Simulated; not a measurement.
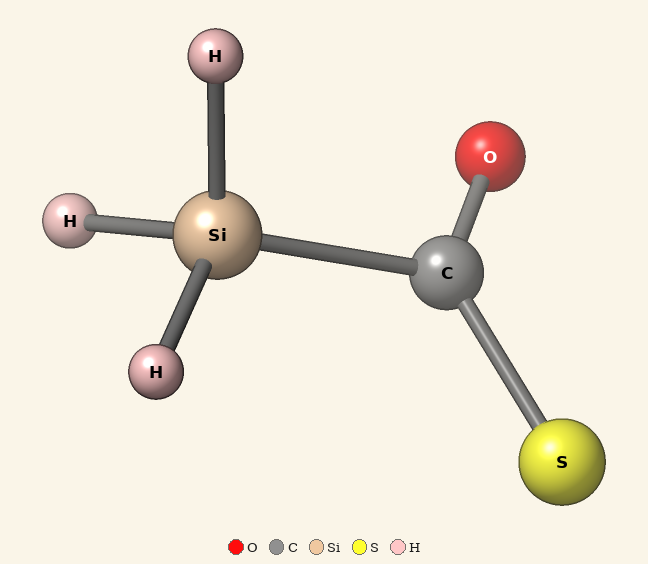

Atoms fade into the background with distance from the viewer. State: charge −1, singlet. The geometry was computed by an optimisation with PBE-D4/def2-SVPD. No frequency run is at hand to confirm it as a minimum.

**Which symmetry elements does this geometry have?**

It has 1 mirror plane, so the point group is Cs. The group has 2 operations. The geometry is achiral, and symmetry allows a dipole moment.

The run behind this (7 atoms in its input) took 36 s of wall time on 2 threads of Arm Neoverse V2. The host was shared, and the program was a development build.
